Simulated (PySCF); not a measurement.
**NMR shielding calculation of GeSiPH$_{7}$O**

System: GeSiPH$_{7}$O, SMILES P[SiH2][O][GeH3].
Method: GIAO PBE0/cc-pVDZ NMR shielding, non-relativistic, gas phase (PySCF 2.14.0).

The geometry comes from this level: GFN2-xTB. Figures and captions count atoms from 1; the log counts them from 0 in places.

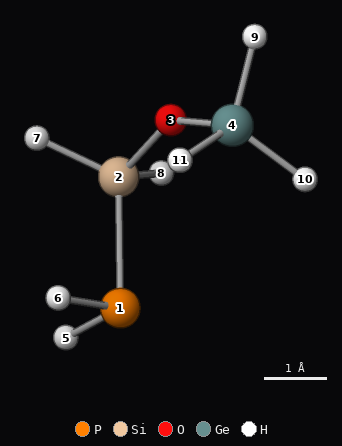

Fig. 1: The input geometry (ball-and-stick view, seen at a tilt; atoms are numbered from 1 in the order of the input). Sticks mark near contacts. Bond lengths as drawn: Ge–H 1.49 to 1.50 Å, Ge–O 1.74 Å, H–P 1.38 to 1.39 Å, H–Si 1.46 Å, O–Si 1.62 Å and P–Si 2.24 Å.

Input
```
{"job": {"kind": "nmr", "xc": "PBE0", "basis": "cc-pVDZ", "pop": false}, "charge": 0, "multiplicity": 1}
P     -1.986597    -0.504934    -0.393692
Si    -0.512186     1.176686    -0.252986
O      0.963073     0.558191     0.026361
Ge     1.827244    -0.947816     0.164275
H     -3.102990     0.305831    -0.471695
H     -2.127664    -0.675955     0.973766
H     -0.726995     2.100694     0.861564
H     -0.455450     1.857057    -1.547304
H      3.224376    -0.483958     0.420949
H      1.668555    -1.686687    -1.127859
H      1.234058    -1.696437     1.320656
```

The first line tells a small driver script what to run in PySCF; the rest is the geometry in Å.

Run on 1 CPU thread, shared host.

Launch command:
```bash
OMP_NUM_THREADS=1 python <driver script> task.json out
```

Log
```
coarse grid: 42728 points
cycle   1  E = -2786.5655141336  dE = -2.634e-01  |g| = 7.659e-01  |ddm| = 5.709e+00
cycle   2  E = -2786.2582963213  dE =  3.072e-01  |g| = 1.441e+00  |ddm| = 2.710e+00
cycle   3  E = -2786.6774656083  dE = -4.192e-01  |g| = 8.162e-02  |ddm| = 1.743e+00
cycle   4  E = -2786.6790099034  dE = -1.544e-03  |g| = 3.258e-02  |ddm| = 2.745e-01
cycle   5  E = -2786.6793541367  dE = -3.442e-04  |g| = 4.472e-03  |ddm| = 1.030e-01
cycle   6  E = -2786.6793613112  dE = -7.175e-06  |g| = 1.055e-03  |ddm| = 1.366e-02
final grid: 85704 points
cycle   7  E = -2786.6793484450  dE = -5.230e-08  |g| = 1.034e-03  |ddm| = 6.146e-03
cycle   8  E = -2786.6793483738  dE =  7.118e-08  |g| = 1.176e-03  |ddm| = 5.520e-03
cycle   9  E = -2786.6793487849  dE = -4.110e-07  |g| = 2.366e-04  |ddm| = 2.738e-03
cycle  10  E = -2786.6793487958  dE = -1.098e-08  |g| = 1.408e-05  |ddm| = 3.287e-04
cycle  11  E = -2786.6793487959  dE = -6.730e-11  |g| = 2.294e-06  |ddm| = 4.288e-05
```

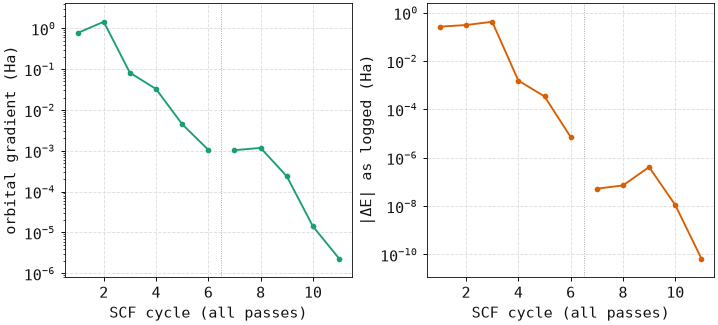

Fig. 2: Convergence of the self-consistent field: orbital gradient and size of the energy change against the SCF cycle. The dotted line marks the change from a coarse to the final integration grid. The first 6 cycles use a coarse grid, the final grid takes over at cycle 7, and the field converges after 11 cycles in all.

```
converged SCF energy = -2786.6793487959

GIAO shielding tensors (ppm)
atom      isotropic    diamagn.    paramagn.     s11        s22        s33       span
  0 P      654.312     968.984    -314.672    596.219    658.489    708.229    112.010
  1 Si     430.372     882.844    -452.472    377.323    416.898    496.895    119.572
  2 O      350.829     388.969     -38.139    257.265    384.363    410.860    153.595
  3 Ge    1619.776    2755.594   -1135.818   1535.516   1537.719   1786.095    250.579
  4 H       31.130      29.952       1.178     26.213     27.174     40.003     13.790
  5 H       30.658      31.492      -0.833     25.501     28.451     38.022     12.521
  6 H       25.757      30.279      -4.522     21.393     24.495     31.384      9.991
  7 H       26.169      30.072      -3.904     21.990     24.790     31.726      9.737
  8 H       26.780      28.706      -1.926     19.573     22.277     38.490     18.917
  9 H       26.627      29.367      -2.741     19.667     22.943     37.271     17.604
 10 H       26.807      29.880      -3.074     19.733     23.475     37.212     17.479
```

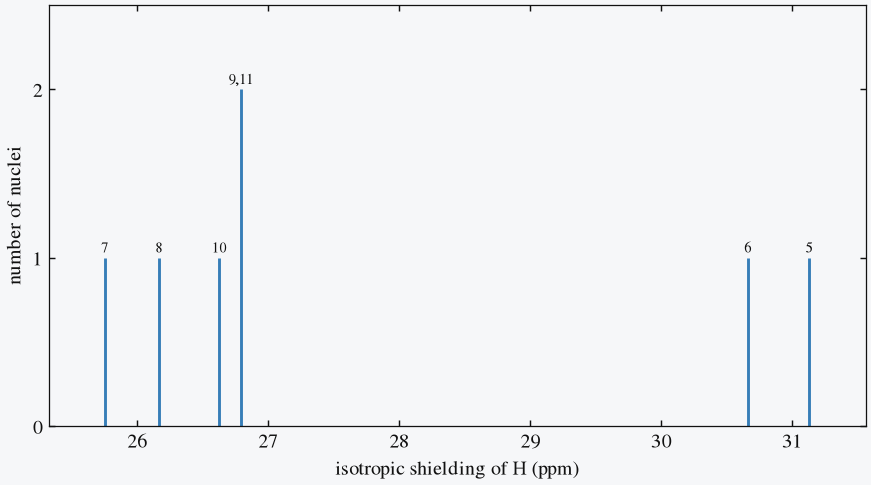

Fig. 3: Isotropic shieldings of the hydrogen nuclei in this fixed geometry, labelled by atom number; shielding grows to the right, so chemical shift grows to the left. The least shielded is H7 (25.8 ppm), the most shielded H5 (31.1 ppm).

Results in brief

```csv
quantity,value
outcome,converged
total energy,−2786.679349 hartree
HOMO,−7.30 eV
LUMO,−0.02 eV
dipole moment,0.72 D
"isotropic shielding, P",654.3 ppm
"isotropic shielding, Si",430.4 ppm
"isotropic shielding, O",350.8 ppm
"isotropic shielding, Ge",1619.8 ppm
"isotropic shielding, H",25.8 to 31.1 ppm
wall time,7.6 s
peak memory,0.6 GiB
```

Remarks

Settings chosen away from the usual ones: PBE0/cc-pVDZ. Spin–orbit coupling is left out, which matters for the heavy atoms.

Hardware used: one thread of Arm Neoverse V2. The machine was shared with other jobs.
